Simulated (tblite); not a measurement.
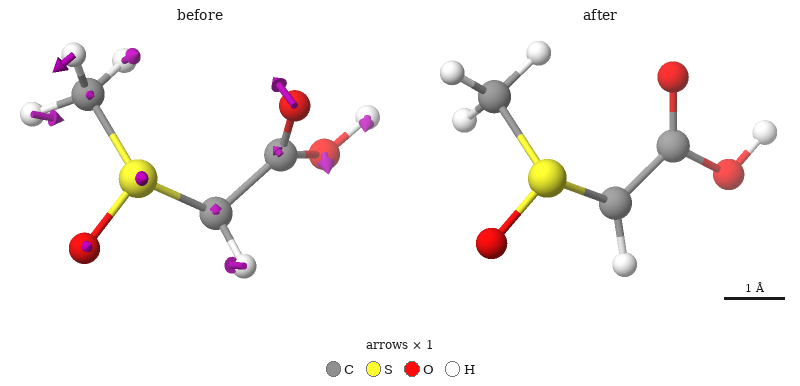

The structure of C3H5O3S (multiplicity 2) before (left) and after (right) a relaxation, at one scale. The purple arrows give the displacements, at their true length.

A ball-and-stick model, seen at a tilt.

Theory: tblite 0.8.0, GFN2-xTB geometry optimisation, gas phase. 

> Describe what moved and what it gained.

The largest move after the best rigid fit is that of an O atom, 0.87 Å. By element the largest moves are O 0.87 Å, H 0.67 Å, S 0.32 Å, C 0.21 Å. Some distances before and after: C–S 1.783 → 1.854 Å, C–C 1.494 → 1.425 Å, O–S 1.512 → 1.459 Å, C–O 1.397 → 1.350 Å. Bond angles that change, for instance: C–O–H 124.6° → 109.5°, C–C–H 106.1° → 120.2°, C–S–C 113.7° → 100.1°. Among other motions, groups turn about C–S by about 30°. After 82 geometry steps the energy has fallen by 129.1 kJ/mol. The run took 0.45 s on 1 thread of Arm Neoverse V1, with other jobs on the host.
